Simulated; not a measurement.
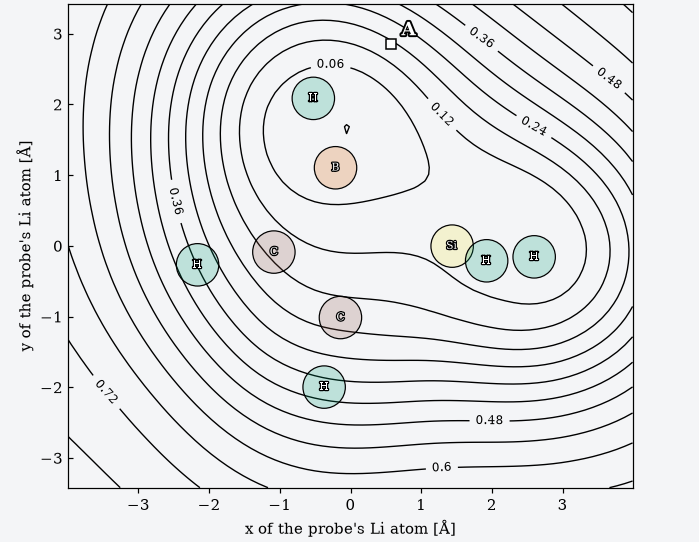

C₂H₅BSi (SMILES B1C=C[SiH2]1) with the probe Li+. 
- The probe is moved over a plane parallel to the molecule's main plane, 2.93 Å above it.
- The first coordinate is: x of the probe's Li atom; the second: y of the probe's Li atom.
- Nothing is relaxed (molecule and probe rigid).
- The grid has 15 × 13 points.
- Points are written as (first, second).
- Energies: eV, counted from the lowest grid point.
- Level of theory: RKS PBE-D4/def2-SVP.

Drawn: contour lines labelled in eV, labelled circles for the molecule's atoms, projected on the plane, the point A. Between grid points the surface is interpolated.

Q: Is A at rest? If not, where is it pushed?

A: A, at (0.57 Å, 2.85 Å), is not a stationary point. The computed force is 0.23 eV/Å in the plane, pointing down and left in the picture (components −0.12 and −0.20 eV/Å).

Timing: the run behind this (10 atoms in its input) needed 14 min (wall time) on one thread of Arm Neoverse V1. The host was shared with other jobs. The program was a development build.
